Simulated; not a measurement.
Run report: C3H4Al (charge +1), molecular dynamics (part 1 of 5)

The run: molecular dynamics of C3H4Al, charge +1. Method and program: UKS r2SCAN-D4/def2-SVP.

It belongs to a series of runs on one base structure; here: dynamics from the highest image of the converged band.

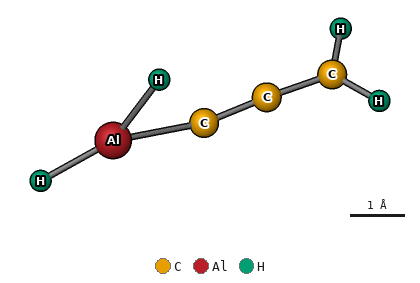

Figure 1. The starting structure (ball-and-stick view, seen at a tilt). Sticks mark near contacts.

### The input
```yaml
crystal:
  periodic: [false, false, false]
  atoms:
    - { symbol: C, position_ang: [-0.142219, 2.044578, 0.352192] }
    - { symbol: C, position_ang: [0.028792, 0.77222, 0.024334] }
    - { symbol: C, position_ang: [0.258671, -0.418998, -0.375059] }
    - { symbol: Al, position_ang: [0.245279, -2.284029, -0.507414] }
    - { symbol: H, position_ang: [-0.964278, 2.632581, -0.079035] }
    - { symbol: H, position_ang: [0.537041, 2.541293, 1.058844] }
    - { symbol: H, position_ang: [0.699548, -3.589873, -1.211845] }
    - { symbol: H, position_ang: [-0.662834, -1.697772, 0.737982] }
total_charge: 1
magnetization:
  spin_polarized: true
basis:
  gaussian: { orbitals: def2-SVP }
hamiltonian:
  xc: r2scan
  dispersion: d4
md:
  timestep: 0.5
  n_steps: 199
  ensemble: nve
  temperature: 300.0
  initial_velocities: maxwell_boltzmann
  seed: 7718
```

Machine: 2 threads of AMD EPYC (Zen 3), 16 GiB of memory available, shared host.

Command:
```bash
dft run input.yaml --threads 2 --pin off --max-ram 3072MiB --backend cpu --events-out ev --progress --plain --runs-dir out
```

### Log
```
Engine: dft, x86_64-unknown-linux-gnu
Functional definition: r2SCAN
  parameter k0 = 0.174
  parameter k1 = 0.065
  parameter a1 = 4.9479
  exchange = r2scan_x(k0 = k0, k1 = k1, a1 = a1)
  correlation = r2scan_c
899 factors; their error is unknown
mean field evaluation 1: about -9731.8827 eV, gradient 5.5e1 eV
mean field evaluation 2: about -9509.6654 eV, gradient 1.5e2 eV
mean field evaluation 4: about -9751.4173 eV, gradient 2.3e1 eV
mean field evaluation 8: about -9754.5246 eV, gradient 2.3e-1 eV
mean field evaluation 16: about -9754.4882 eV, gradient 1.9e-4 eV
mean field -9754.48823445 eV, -358.4708307865 hartree, gradient 3.5e-5 eV, S^2 0.000000; 1 other end points of the search recorded, 0 dependent functions left out
the calculation of the forces begins
reference -9754.48824770 eV, -358.4708312734 hartree; 17, 17 occupied and 63, 63 virtual orbitals, 899 factors
md step     0: t =     0.00 fs  T =   300.0 K  F+E_penalty+E_count = -9754.51548678 eV  E_kin = 0.232668 eV  conserved = -9754.28281879 eV  (48 SCF iters)
these checks for a lower state are left out or cut short: starts, cluster_reference, orbital_swaps, neighbouring_geometries, increment
899 factors; their error is unknown
mean field -9754.48078597 eV, -358.4705570598 hartree, gradient 1.1e-5 eV, S^2 0.000000; 0 other end points of the search recorded, 0 dependent functions left out
the calculation of the forces begins
reference -9754.48079924 eV, -358.4705575475 hartree; 17, 17 occupied and 63, 63 virtual orbitals, 899 factors
md step     1: t =     0.50 fs  T =   290.6 K  F+E_penalty+E_count = -9754.50803712 eV  E_kin = 0.225412 eV  conserved = -9754.28262544 eV  (43 SCF iters)
[... from here on the SCF iterations and repeated set-up lines of each step are left out, up to the last step ...]
md step     2: t =     1.00 fs  T =   265.4 K  F+E_penalty+E_count = -9754.48811328 eV  E_kin = 0.205841 eV  conserved = -9754.28227188 eV  (43 SCF iters)
md step     3: t =     1.50 fs  T =   231.1 K  F+E_penalty+E_count = -9754.46107101 eV  E_kin = 0.179196 eV  conserved = -9754.28187520 eV  (43 SCF iters)
md step     4: t =     2.00 fs  T =   195.4 K  F+E_penalty+E_count = -9754.43307847 eV  E_kin = 0.151549 eV  conserved = -9754.28152927 eV  (43 SCF iters)
md step     5: t =     2.50 fs  T =   165.4 K  F+E_penalty+E_count = -9754.40959296 eV  E_kin = 0.128297 eV  conserved = -9754.28129603 eV  (43 SCF iters)
md step     6: t =     3.00 fs  T =   145.9 K  F+E_penalty+E_count = -9754.39432557 eV  E_kin = 0.113117 eV  conserved = -9754.28120837 eV  (42 SCF iters)
md step     7: t =     3.50 fs  T =   138.5 K  F+E_penalty+E_count = -9754.38868222 eV  E_kin = 0.107408 eV  conserved = -9754.28127415 eV  (43 SCF iters)
md step     8: t =     4.00 fs  T =   142.0 K  F+E_penalty+E_count = -9754.39163218 eV  E_kin = 0.110154 eV  conserved = -9754.28147796 eV  (42 SCF iters)
md step     9: t =     4.50 fs  T =   152.4 K  F+E_penalty+E_count = -9754.39998171 eV  E_kin = 0.118203 eV  conserved = -9754.28177851 eV  (42 SCF iters)
md step    10: t =     5.00 fs  T =   163.7 K  F+E_penalty+E_count = -9754.40908407 eV  E_kin = 0.126981 eV  conserved = -9754.28210326 eV  (43 SCF iters)
md step    11: t =     5.50 fs  T =   169.8 K  F+E_penalty+E_count = -9754.41404003 eV  E_kin = 0.131692 eV  conserved = -9754.28234847 eV  (42 SCF iters)
md step    12: t =     6.00 fs  T =   166.3 K  F+E_penalty+E_count = -9754.41133985 eV  E_kin = 0.128939 eV  conserved = -9754.28240107 eV  (43 SCF iters)
md step    13: t =     6.50 fs  T =   152.6 K  F+E_penalty+E_count = -9754.40056407 eV  E_kin = 0.118371 eV  conserved = -9754.28219341 eV  (43 SCF iters)
md step    14: t =     7.00 fs  T =   133.5 K  F+E_penalty+E_count = -9754.38529021 eV  E_kin = 0.103514 eV  conserved = -9754.28177594 eV  (42 SCF iters)
md step    15: t =     7.50 fs  T =   117.1 K  F+E_penalty+E_count = -9754.37216803 eV  E_kin = 0.090823 eV  conserved = -9754.28134467 eV  (42 SCF iters)
md step    16: t =     8.00 fs  T =   111.8 K  F+E_penalty+E_count = -9754.36787086 eV  E_kin = 0.086718 eV  conserved = -9754.28115290 eV  (42 SCF iters)
md step    17: t =     8.50 fs  T =   121.2 K  F+E_penalty+E_count = -9754.37531034 eV  E_kin = 0.093976 eV  conserved = -9754.28133423 eV  (43 SCF iters)
md step    18: t =     9.00 fs  T =   141.7 K  F+E_penalty+E_count = -9754.39167939 eV  E_kin = 0.109887 eV  conserved = -9754.28179254 eV  (42 SCF iters)
md step    19: t =     9.50 fs  T =   164.5 K  F+E_penalty+E_count = -9754.40988127 eV  E_kin = 0.127608 eV  conserved = -9754.28227345 eV  (43 SCF iters)
md step    20: t =    10.00 fs  T =   180.2 K  F+E_penalty+E_count = -9754.42232000 eV  E_kin = 0.139774 eV  conserved = -9754.28254631 eV  (43 SCF iters)
md step    21: t =    10.50 fs  T =   183.0 K  F+E_penalty+E_count = -9754.42443970 eV  E_kin = 0.141913 eV  conserved = -9754.28252639 eV  (42 SCF iters)
md step    22: t =    11.00 fs  T =   172.6 K  F+E_penalty+E_count = -9754.41615154 eV  E_kin = 0.133879 eV  conserved = -9754.28227226 eV  (48 SCF iters)
md step    23: t =    11.50 fs  T =   153.6 K  F+E_penalty+E_count = -9754.40107385 eV  E_kin = 0.119162 eV  conserved = -9754.28191143 eV  (42 SCF iters)
md step    24: t =    12.00 fs  T =   132.9 K  F+E_penalty+E_count = -9754.38462281 eV  E_kin = 0.103051 eV  conserved = -9754.28157202 eV  (43 SCF iters)
md step    25: t =    12.50 fs  T =   116.9 K  F+E_penalty+E_count = -9754.37202707 eV  E_kin = 0.090686 eV  conserved = -9754.28134090 eV  (43 SCF iters)
md step    26: t =    13.00 fs  T =   110.4 K  F+E_penalty+E_count = -9754.36690943 eV  E_kin = 0.085652 eV  conserved = -9754.28125740 eV  (43 SCF iters)
md step    27: t =    13.50 fs  T =   115.1 K  F+E_penalty+E_count = -9754.37059823 eV  E_kin = 0.089275 eV  conserved = -9754.28132286 eV  (43 SCF iters)
md step    28: t =    14.00 fs  T =   129.6 K  F+E_penalty+E_count = -9754.38205998 eV  E_kin = 0.100546 eV  conserved = -9754.28151379 eV  (43 SCF iters)
md step    29: t =    14.50 fs  T =   150.2 K  F+E_penalty+E_count = -9754.39825791 eV  E_kin = 0.116465 eV  conserved = -9754.28179276 eV  (43 SCF iters)
md step    30: t =    15.00 fs  T =   171.1 K  F+E_penalty+E_count = -9754.41477708 eV  E_kin = 0.132669 eV  conserved = -9754.28210798 eV  (41 SCF iters)
md step    31: t =    15.50 fs  T =   186.0 K  F+E_penalty+E_count = -9754.42668252 eV  E_kin = 0.144291 eV  conserved = -9754.28239192 eV  (43 SCF iters)
md step    32: t =    16.00 fs  T =   189.6 K  F+E_penalty+E_count = -9754.42964162 eV  E_kin = 0.147083 eV  conserved = -9754.28255826 eV  (43 SCF iters)
md step    33: t =    16.50 fs  T =   178.9 K  F+E_penalty+E_count = -9754.42129537 eV  E_kin = 0.138776 eV  conserved = -9754.28251940 eV  (56 SCF iters)
md step    34: t =    17.00 fs  T =   155.2 K  F+E_penalty+E_count = -9754.40256413 eV  E_kin = 0.120331 eV  conserved = -9754.28223340 eV  (56 SCF iters)
md step    35: t =    17.50 fs  T =   124.3 K  F+E_penalty+E_count = -9754.37817083 eV  E_kin = 0.096407 eV  conserved = -9754.28176411 eV  (56 SCF iters)
md step    36: t =    18.00 fs  T =    95.7 K  F+E_penalty+E_count = -9754.35553903 eV  E_kin = 0.074242 eV  conserved = -9754.28129708 eV  (55 SCF iters)
md step    37: t =    18.50 fs  T =    78.5 K  F+E_penalty+E_count = -9754.34190958 eV  E_kin = 0.060850 eV  conserved = -9754.28105990 eV  (55 SCF iters)
md step    38: t =    19.00 fs  T =    77.1 K  F+E_penalty+E_count = -9754.34093524 eV  E_kin = 0.059765 eV  conserved = -9754.28117001 eV  (56 SCF iters)
md step    39: t =    19.50 fs  T =    89.5 K  F+E_penalty+E_count = -9754.35094974 eV  E_kin = 0.069405 eV  conserved = -9754.28154439 eV  (54 SCF iters)
md step    40: t =    20.00 fs  T =   108.6 K  F+E_penalty+E_count = -9754.36619554 eV  E_kin = 0.084234 eV  conserved = -9754.28196177 eV  (54 SCF iters)
md step    41: t =    20.50 fs  T =   126.2 K  F+E_penalty+E_count = -9754.38012206 eV  E_kin = 0.097905 eV  conserved = -9754.28221693 eV  (55 SCF iters)
md step    42: t =    21.00 fs  T =   137.1 K  F+E_penalty+E_count = -9754.38852267 eV  E_kin = 0.106292 eV  conserved = -9754.28223025 eV  (63 SCF iters)
md step    43: t =    21.50 fs  T =   140.3 K  F+E_penalty+E_count = -9754.39085994 eV  E_kin = 0.108811 eV  conserved = -9754.28204922 eV  (58 SCF iters)
md step    44: t =    22.00 fs  T =   139.1 K  F+E_penalty+E_count = -9754.38965723 eV  E_kin = 0.107872 eV  conserved = -9754.28178513 eV  (44 SCF iters)
md step    45: t =    22.50 fs  T =   138.4 K  F+E_penalty+E_count = -9754.38884828 eV  E_kin = 0.107301 eV  conserved = -9754.28154728 eV  (44 SCF iters)
md step    46: t =    23.00 fs  T =   142.7 K  F+E_penalty+E_count = -9754.39208228 eV  E_kin = 0.110677 eV  conserved = -9754.28140543 eV  (43 SCF iters)
md step    47: t =    23.50 fs  T =   155.0 K  F+E_penalty+E_count = -9754.40159076 eV  E_kin = 0.120208 eV  conserved = -9754.28138291 eV  (43 SCF iters)
md step    48: t =    24.00 fs  T =   175.7 K  F+E_penalty+E_count = -9754.41776179 eV  E_kin = 0.136292 eV  conserved = -9754.28146943 eV  (41 SCF iters)
md step    49: t =    24.50 fs  T =   203.2 K  F+E_penalty+E_count = -9754.43925731 eV  E_kin = 0.157619 eV  conserved = -9754.28163871 eV  (40 SCF iters)
md step    50: t =    25.00 fs  T =   234.1 K  F+E_penalty+E_count = -9754.46341674 eV  E_kin = 0.181557 eV  conserved = -9754.28185954 eV  (41 SCF iters)
md step    51: t =    25.50 fs  T =   263.9 K  F+E_penalty+E_count = -9754.48677700 eV  E_kin = 0.204681 eV  conserved = -9754.28209603 eV  (40 SCF iters)
md step    52: t =    26.00 fs  T =   288.1 K  F+E_penalty+E_count = -9754.50570234 eV  E_kin = 0.223405 eV  conserved = -9754.28229704 eV  (41 SCF iters)
md step    53: t =    26.50 fs  T =   302.8 K  F+E_penalty+E_count = -9754.51724476 eV  E_kin = 0.234854 eV  conserved = -9754.28239043 eV  (40 SCF iters)
md step    54: t =    27.00 fs  T =   306.9 K  F+E_penalty+E_count = -9754.52028530 eV  E_kin = 0.237989 eV  conserved = -9754.28229588 eV  (41 SCF iters)
md step    55: t =    27.50 fs  T =   302.7 K  F+E_penalty+E_count = -9754.51670538 eV  E_kin = 0.234730 eV  conserved = -9754.28197561 eV  (39 SCF iters)
md step    56: t =    28.00 fs  T =   297.0 K  F+E_penalty+E_count = -9754.51185362 eV  E_kin = 0.230361 eV  conserved = -9754.28149284 eV  (39 SCF iters)
md step    57: t =    28.50 fs  T =   299.6 K  F+E_penalty+E_count = -9754.51341916 eV  E_kin = 0.232380 eV  conserved = -9754.28103900 eV  (38 SCF iters)
md step    58: t =    29.00 fs  T =   319.3 K  F+E_penalty+E_count = -9754.52846542 eV  E_kin = 0.247616 eV  conserved = -9754.28084901 eV  (39 SCF iters)
md step    59: t =    29.50 fs  T =   359.6 K  F+E_penalty+E_count = -9754.55993298 eV  E_kin = 0.278893 eV  conserved = -9754.28103976 eV  (38 SCF iters)
md step    60: t =    30.00 fs  T =   417.0 K  F+E_penalty+E_count = -9754.60494964 eV  E_kin = 0.323437 eV  conserved = -9754.28151233 eV  (39 SCF iters)
md step    61: t =    30.50 fs  T =   482.6 K  F+E_penalty+E_count = -9754.65632928 eV  E_kin = 0.374307 eV  conserved = -9754.28202237 eV  (38 SCF iters)
md step    62: t =    31.00 fs  T =   546.6 K  F+E_penalty+E_count = -9754.70624599 eV  E_kin = 0.423898 eV  conserved = -9754.28234848 eV  (38 SCF iters)
md step    63: t =    31.50 fs  T =   602.4 K  F+E_penalty+E_count = -9754.74960745 eV  E_kin = 0.467186 eV  conserved = -9754.28242144 eV  (39 SCF iters)
md step    64: t =    32.00 fs  T =   648.4 K  F+E_penalty+E_count = -9754.78521553 eV  E_kin = 0.502874 eV  conserved = -9754.28234138 eV  (39 SCF iters)
md step    65: t =    32.50 fs  T =   686.3 K  F+E_penalty+E_count = -9754.81449770 eV  E_kin = 0.532229 eV  conserved = -9754.28226829 eV  (38 SCF iters)
md step    66: t =    33.00 fs  T =   717.9 K  F+E_penalty+E_count = -9754.83915350 eV  E_kin = 0.556811 eV  conserved = -9754.28234263 eV  (38 SCF iters)
md step    67: t =    33.50 fs  T =   743.2 K  F+E_penalty+E_count = -9754.85904109 eV  E_kin = 0.576410 eV  conserved = -9754.28263128 eV  (37 SCF iters)
md step    68: t =    34.00 fs  T =   758.3 K  F+E_penalty+E_count = -9754.87119736 eV  E_kin = 0.588115 eV  conserved = -9754.28308259 eV  (38 SCF iters)
md step    69: t =    34.50 fs  T =   757.0 K  F+E_penalty+E_count = -9754.87062999 eV  E_kin = 0.587117 eV  conserved = -9754.28351260 eV  (38 SCF iters)
md step    70: t =    35.00 fs  T =   734.2 K  F+E_penalty+E_count = -9754.85303030 eV  E_kin = 0.569394 eV  conserved = -9754.28363629 eV  (39 SCF iters)
md step    71: t =    35.50 fs  T =   690.6 K  F+E_penalty+E_count = -9754.81879907 eV  E_kin = 0.535597 eV  conserved = -9754.28320167 eV  (38 SCF iters)
md step    72: t =    36.00 fs  T =   637.1 K  F+E_penalty+E_count = -9754.77633954 eV  E_kin = 0.494102 eV  conserved = -9754.28223792 eV  (39 SCF iters)
md step    73: t =    36.50 fs  T =   593.0 K  F+E_penalty+E_count = -9754.74116209 eV  E_kin = 0.459944 eV  conserved = -9754.28121825 eV  (38 SCF iters)
md step    74: t =    37.00 fs  T =   577.7 K  F+E_penalty+E_count = -9754.72883189 eV  E_kin = 0.448009 eV  conserved = -9754.28082275 eV  (37 SCF iters)
md step    75: t =    37.50 fs  T =   598.4 K  F+E_penalty+E_count = -9754.74540985 eV  E_kin = 0.464080 eV  conserved = -9754.28133006 eV  (39 SCF iters)
md step    76: t =    38.00 fs  T =   646.3 K  F+E_penalty+E_count = -9754.78360377 eV  E_kin = 0.501271 eV  conserved = -9754.28233242 eV  (39 SCF iters)
md step    77: t =    38.50 fs  T =   703.1 K  F+E_penalty+E_count = -9754.82842730 eV  E_kin = 0.545265 eV  conserved = -9754.28316272 eV  (39 SCF iters)
md step    78: t =    39.00 fs  T =   751.9 K  F+E_penalty+E_count = -9754.86665721 eV  E_kin = 0.583166 eV  conserved = -9754.28349095 eV  (38 SCF iters)
md step    79: t =    39.50 fs  T =   784.6 K  F+E_penalty+E_count = -9754.89191092 eV  E_kin = 0.608478 eV  conserved = -9754.28343283 eV  (39 SCF iters)
md step    80: t =    40.00 fs  T =   799.7 K  F+E_penalty+E_count = -9754.90347785 eV  E_kin = 0.620228 eV  conserved = -9754.28325016 eV  (39 SCF iters)
md step    81: t =    40.50 fs  T =   799.2 K  F+E_penalty+E_count = -9754.90286718 eV  E_kin = 0.619804 eV  conserved = -9754.28306323 eV  (40 SCF iters)
md step    82: t =    41.00 fs  T =   785.6 K  F+E_penalty+E_count = -9754.89210145 eV  E_kin = 0.609277 eV  conserved = -9754.28282427 eV  (39 SCF iters)
md step    83: t =    41.50 fs  T =   763.1 K  F+E_penalty+E_count = -9754.87432071 eV  E_kin = 0.591869 eV  conserved = -9754.28245219 eV  (39 SCF iters)
md step    84: t =    42.00 fs  T =   738.7 K  F+E_penalty+E_count = -9754.85488600 eV  E_kin = 0.572939 eV  conserved = -9754.28194736 eV  (39 SCF iters)
md step    85: t =    42.50 fs  T =   722.0 K  F+E_penalty+E_count = -9754.84132236 eV  E_kin = 0.559917 eV  conserved = -9754.28140561 eV  (39 SCF iters)
md step    86: t =    43.00 fs  T =   723.2 K  F+E_penalty+E_count = -9754.84184444 eV  E_kin = 0.560884 eV  conserved = -9754.28096033 eV  (38 SCF iters)
md step    87: t =    43.50 fs  T =   751.2 K  F+E_penalty+E_count = -9754.86328724 eV  E_kin = 0.582570 eV  conserved = -9754.28071728 eV  (38 SCF iters)
md step    88: t =    44.00 fs  T =   810.6 K  F+E_penalty+E_count = -9754.90942416 eV  E_kin = 0.628700 eV  conserved = -9754.28072398 eV  (38 SCF iters)
md step    89: t =    44.50 fs  T =   901.5 K  F+E_penalty+E_count = -9754.98016149 eV  E_kin = 0.699181 eV  conserved = -9754.28098087 eV  (38 SCF iters)
md step    90: t =    45.00 fs  T =  1018.6 K  F+E_penalty+E_count = -9755.07148518 eV  E_kin = 0.790013 eV  conserved = -9754.28147187 eV  (38 SCF iters)
md step    91: t =    45.50 fs  T =  1152.1 K  F+E_penalty+E_count = -9755.17573663 eV  E_kin = 0.893554 eV  conserved = -9754.28218261 eV  (38 SCF iters)
md step    92: t =    46.00 fs  T =  1287.9 K  F+E_penalty+E_count = -9755.28195733 eV  E_kin = 0.998872 eV  conserved = -9754.28308515 eV  (38 SCF iters, 3 dispersion substeps)
md step    93: t =    46.50 fs  T =  1408.6 K  F+E_penalty+E_count = -9755.37651004 eV  E_kin = 1.092419 eV  conserved = -9754.28409129 eV  (38 SCF iters, 3 dispersion substeps)
md step    94: t =    47.00 fs  T =  1495.3 K  F+E_penalty+E_count = -9755.44467027 eV  E_kin = 1.159684 eV  conserved = -9754.28498617 eV  (36 SCF iters, 3 dispersion substeps)
md step    95: t =    47.50 fs  T =  1532.6 K  F+E_penalty+E_count = -9755.47403684 eV  E_kin = 1.188626 eV  conserved = -9754.28541079 eV  (39 SCF iters, 3 dispersion substeps)
md step    96: t =    48.00 fs  T =  1514.9 K  F+E_penalty+E_count = -9755.45987827 eV  E_kin = 1.174900 eV  conserved = -9754.28497791 eV  (38 SCF iters, 3 dispersion substeps)
md step    97: t =    48.50 fs  T =  1453.0 K  F+E_penalty+E_count = -9755.41048565 eV  E_kin = 1.126894 eV  conserved = -9754.28359131 eV  (38 SCF iters, 3 dispersion substeps)
md step    98: t =    49.00 fs  T =  1374.7 K  F+E_penalty+E_count = -9755.34792886 eV  E_kin = 1.066155 eV  conserved = -9754.28177434 eV  (38 SCF iters, 3 dispersion substeps)
md step    99: t =    49.50 fs  T =  1314.3 K  F+E_penalty+E_count = -9755.29988871 eV  E_kin = 1.019342 eV  conserved = -9754.28054689 eV  (38 SCF iters, 3 dispersion substeps)
md step   100: t =    50.00 fs  T =  1294.8 K  F+E_penalty+E_count = -9755.28484552 eV  E_kin = 1.004193 eV  conserved = -9754.28065295 eV  (39 SCF iters, 3 dispersion substeps)
md step   101: t =    50.50 fs  T =  1314.6 K  F+E_penalty+E_count = -9755.30143613 eV  E_kin = 1.019546 eV  conserved = -9754.28189015 eV  (39 SCF iters, 3 dispersion substeps)
md step   102: t =    51.00 fs  T =  1351.0 K  F+E_penalty+E_count = -9755.33114595 eV  E_kin = 1.047788 eV  conserved = -9754.28335811 eV  (39 SCF iters, 3 dispersion substeps)
md step   103: t =    51.50 fs  T =  1375.7 K  F+E_penalty+E_count = -9755.35116454 eV  E_kin = 1.066910 eV  conserved = -9754.28425497 eV  (39 SCF iters, 3 dispersion substeps)
md step   104: t =    52.00 fs  T =  1369.5 K  F+E_penalty+E_count = -9755.34643171 eV  E_kin = 1.062101 eV  conserved = -9754.28433049 eV  (39 SCF iters, 3 dispersion substeps)
md step   105: t =    52.50 fs  T =  1328.4 K  F+E_penalty+E_count = -9755.31405145 eV  E_kin = 1.030272 eV  conserved = -9754.28377990 eV  (39 SCF iters, 3 dispersion substeps)
md step   106: t =    53.00 fs  T =  1261.0 K  F+E_penalty+E_count = -9755.26094168 eV  E_kin = 0.977982 eV  conserved = -9754.28296008 eV  (40 SCF iters, 3 dispersion substeps)
md step   107: t =    53.50 fs  T =  1181.8 K  F+E_penalty+E_count = -9755.19871951 eV  E_kin = 0.916548 eV  conserved = -9754.28217161 eV  (40 SCF iters, 3 dispersion substeps)
md step   108: t =    54.00 fs  T =  1105.7 K  F+E_penalty+E_count = -9755.13908167 eV  E_kin = 0.857501 eV  conserved = -9754.28158111 eV  (41 SCF iters, 3 dispersion substeps)
md step   109: t =    54.50 fs  T =  1044.2 K  F+E_penalty+E_count = -9755.09107429 eV  E_kin = 0.809848 eV  conserved = -9754.28122590 eV  (41 SCF iters, 3 dispersion substeps)
md step   110: t =    55.00 fs  T =  1004.7 K  F+E_penalty+E_count = -9755.06029507 eV  E_kin = 0.779228 eV  conserved = -9754.28106730 eV  (40 SCF iters, 3 dispersion substeps)
md step   111: t =    55.50 fs  T =   990.6 K  F+E_penalty+E_count = -9755.04930292 eV  E_kin = 0.768250 eV  conserved = -9754.28105302 eV  (41 SCF iters, 3 dispersion substeps)
md step   112: t =    56.00 fs  T =  1002.1 K  F+E_penalty+E_count = -9755.05832972 eV  E_kin = 0.777173 eV  conserved = -9754.28115649 eV  (41 SCF iters, 3 dispersion substeps)
md step   113: t =    56.50 fs  T =  1037.1 K  F+E_penalty+E_count = -9755.08568696 eV  E_kin = 0.804303 eV  conserved = -9754.28138419 eV  (48 SCF iters, 3 dispersion substeps)
md step   114: t =    57.00 fs  T =  1090.8 K  F+E_penalty+E_count = -9755.12772891 eV  E_kin = 0.845970 eV  conserved = -9754.28175908 eV  (41 SCF iters, 3 dispersion substeps)
```

Cost: the r2SCAN-D4/def2-SVP dynamics run behind this (8 atoms in its input) took 9.2 min of wall time on 2 threads of AMD EPYC 7R43 (Zen 3). The machine was shared, so the time is rough. The program was a development build.
